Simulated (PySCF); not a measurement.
**CH2BrN (SMILES [H]/N=C/Br): SCS-MP2/pcseg-2 (density fitting)**

What is the energy difference between two shapes of CH2BrN at SCS-MP2/pcseg-2 (density fitting)? The job is set up through a Python script.

Program for the calculation: PySCF 2.14.0.

9 further runs of the same task are left out: 1 that didn't finish, 8 set aside as unsound or not needed.

## (1) The molecule

CH2BrN has 5 atoms, charge 0, and is taken as a singlet. SMILES: `[H]/N=C/Br`. Geometry: relaxed at PBE0-D4/def2-TZVP.

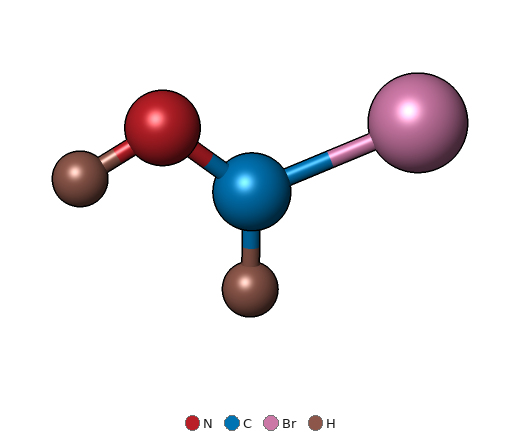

Viewed from a chosen angle; nitrogen red, carbon blue, bromine pink, hydrogen brown.

## (2) The energy at SCS-MP2/pcseg-2 (density fitting)

File calc.py:

```python
from pyscf import gto, mp
from pyscf import df

system = gto.M(
    atom=[
    ('N', (-0.868900, -0.440900, 0.229800)),
    ('C', (0.237100, 0.068700, -0.028700)),
    ('Br', (1.728200, -0.210000, 1.110000)),
    ('H', (-1.558600, -0.193300, -0.479500)),
    ('H', (0.512000, 0.701900, -0.872800)),
],
    basis='pcseg-2',
    charge=0,
    max_memory=1860,
    verbose=4,
)

mf = system.RHF()
mf = mf.density_fit(auxbasis=df.aug_etb(system, beta=2.0))
mf.kernel()

pt = mp.MP2(mf, frozen=11).run()
e_final = mf.e_tot + 1.2 * pt.e_corr_os + pt.e_corr_ss / 3
print('E = %.10f Eh' % e_final)
```

On the command line:

```
$ OMP_NUM_THREADS=1 python calc.py
```

Output:

```text
PySCF version 2.14.0

[... 82 lines left out ...]
converged SCF energy = -2665.92187436767
[... 1 line left out ...]
******** <class 'pyscf.mp.dfmp2.DFRMP2'> ********
nocc = 14, nmo = 120
frozen orbitals 11
E(DFRMP2) = -2666.5026224902  E_corr = -0.580748122527033
E(SCS-DFRMP2) = -2666.48549170695  E_corr = -0.563617339280578
E_corr(same-spin) = -0.153785085867532
E_corr(oppo-spin) = -0.4269630366595
E = -2666.4854917070 Eh
```

Run time: 1.4 s. Hardware: 1 thread of AMD EPYC 9R45 (Zen 5), shared host; peak memory 0.24 GiB.

## (3) The distorted shape

File calc.py:

```python
from pyscf import gto, mp
from pyscf import df

mol = gto.M(
    atom=[
    ('N', (-0.839358, -0.381997, 0.191469)),
    ('C', (0.304017, 0.060927, -0.010147)),
    ('Br', (1.709795, -0.210494, 1.080974)),
    ('H', (-1.555147, -0.142810, -0.588221)),
    ('H', (0.524497, 0.715553, -0.879089)),
],
    spin=0,
    verbose=4,
    max_memory=1860,
    basis='pcseg-2',
)

mf = mol.RHF()
mf = mf.density_fit(auxbasis=df.aug_etb(mol, beta=2.0))
mf.kernel()

pt = mp.MP2(mf, frozen=11).run()
energy = mf.e_tot + 1.2 * pt.e_corr_os + pt.e_corr_ss / 3
print('E(%s) = %.9f' % ('SCS-MP2', energy))
```

On the command line:

```
$ OMP_NUM_THREADS=1 python calc.py
```

Output:

```text
PySCF version 2.14.0

[... 82 lines left out ...]
converged SCF energy = -2665.91119049427
[... 1 line left out ...]
******** <class 'pyscf.mp.dfmp2.DFRMP2'> ********
nocc = 14, nmo = 120
frozen orbitals 11
E(DFRMP2) = -2666.49396006476  E_corr = -0.582769570483405
E(SCS-DFRMP2) = -2666.47638380512  E_corr = -0.565193310846651
E_corr(same-spin) = -0.154765585077041
E_corr(oppo-spin) = -0.428003985406365
E(SCS-MP2) = -2666.476383805
```

Run time: 1.4 s. Hardware: 1 thread of AMD EPYC 9R45 (Zen 5), shared host; peak memory 0.25 GiB.

## (4) What came out

Level: SCS-MP2/pcseg-2 (density fitting), 11 core orbitals frozen.

| quantity | value |
| --- | --- |
| first shape: total energy | -2666.48549 Eh |
| first shape: dipole moment (Hartree–Fock density) | 2.82 D |
| first shape: HOMO energy (Hartree–Fock orbitals) | -11.11 eV |
| first shape: LUMO energy (Hartree–Fock orbitals) | 2.44 eV |
| first shape: HOMO–LUMO gap (Hartree–Fock orbitals) | 13.55 eV |
| first shape: correlation energy (11 core orbitals frozen) | -563.6 mEh |
| distorted shape: total energy | -2666.47638 Eh |
| distorted shape: dipole moment (Hartree–Fock density) | 2.49 D |
| distorted shape: HOMO energy (Hartree–Fock orbitals) | -11.06 eV |
| distorted shape: LUMO energy (Hartree–Fock orbitals) | 2.46 eV |
| distorted shape: HOMO–LUMO gap (Hartree–Fock orbitals) | 13.52 eV |
| distorted shape: correlation energy (11 core orbitals frozen) | -565.2 mEh |
| energy change with the atoms displaced | 0.248 eV |

With the atoms displaced the energy rises by 0.25 eV (23.9 kJ/mol). The first shape isn't relaxed at this level, so the change isn't measured from a minimum.
